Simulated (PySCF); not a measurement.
**C₂H₅OSi (SMILES C=[C]O[SiH3]) (doublet): density, localisation and related maps**

```xyz
9

C     1.9334    0.0451    0.2392
C     1.0244    0.7946   -0.3156
O    -0.2518    0.7846   -0.5123
Si   -1.5826   -0.1074   -0.1563
H     2.9702    0.3265    0.2491
H     1.6888   -0.9058    0.7149
H    -1.7514   -0.1734    1.2943
H    -2.5856    0.6971   -0.8354
H    -1.4319   -1.4552   -0.7030
```

Geometry: GFN2-xTB.

The calculation used UKS B3LYP, pcH-1 on C H O Si, non-relativistic, mean-field spin-orbit, GIAO in PySCF 2.14.0, density-fitted response routines.

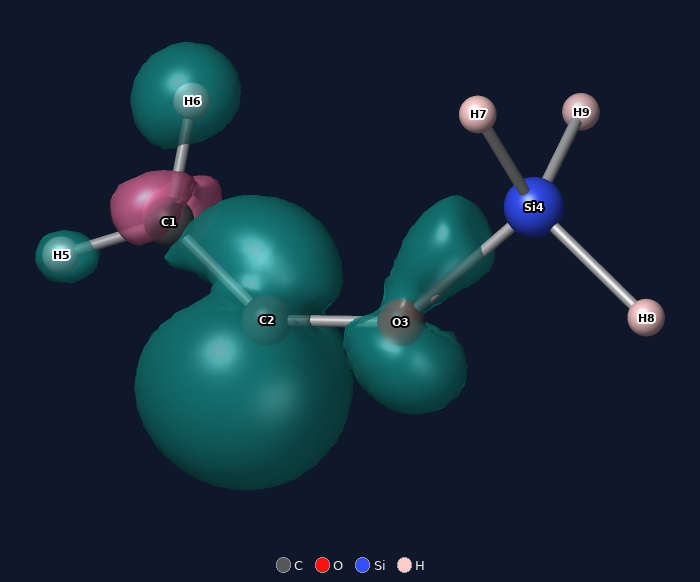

Figure 1. Isosurfaces of the spin density at +0.03 (teal) and −0.03 e/Å³ (pink), seen at a tilt.

Question: Where is the unpaired spin?

Answer: The unpaired spin (1 electron) lies mostly on C2 (about 0.7) and O3 (about 0.1), in electrons by Hirshfeld's partition.

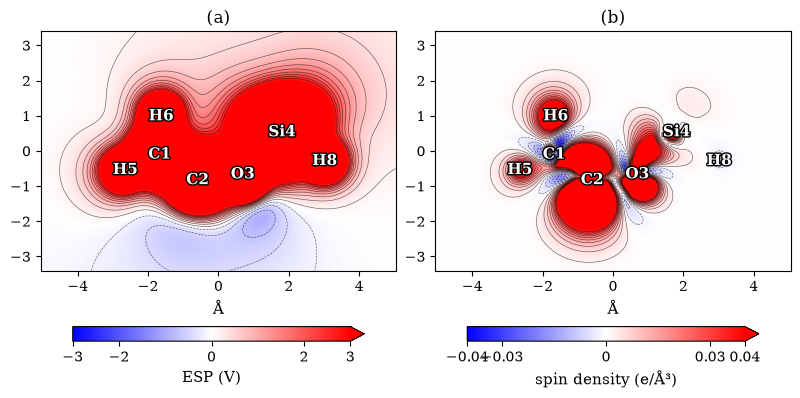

Figure 2. (a) molecular electrostatic potential; (b) spin density on the plane of atoms O3, Si4 and H8.

Question: What does the map show?

Answer: The section cuts through C, O, Si and H sites. The unpaired spin (1 electron) lies mostly on C2 (about 0.7) and O3 (about 0.1), in electrons by Hirshfeld's partition. In this plane, outside the dense part of the molecule, the potential is most negative (−0.9 V) near O3.

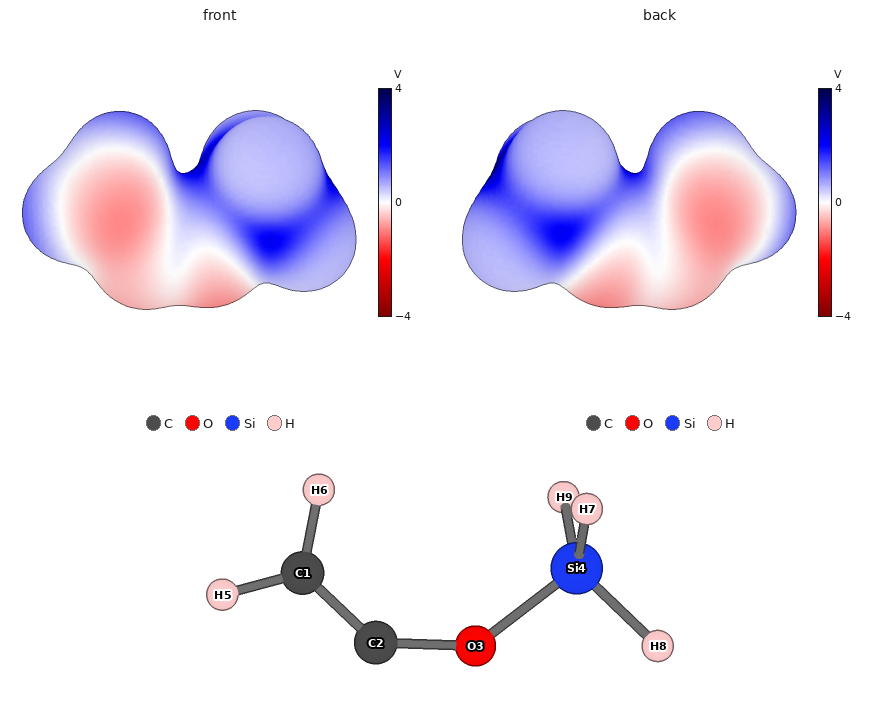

Figure 3. The electrostatic potential painted on the density surface at 0.004 e/bohr³, seen from the front and from behind; the colour scale runs from red (negative) to blue (positive). The bare structure is drawn below in the same view.

Question: Which sites attract a positive test charge, and which a negative one?

Answer: A positive charge is drawn to the negative regions and a negative charge to the positive ones. The most negative region (about −0.9 V) lies over C1, C2 and O3, the most positive (about +3.2 V) over Si4.

Cost: the PySCF run behind this (9 atoms in its input) needed 15 s of wall time on one thread of Arm Neoverse V2, with a peak memory of 0.61 GiB. The host was shared, so the time is rough.
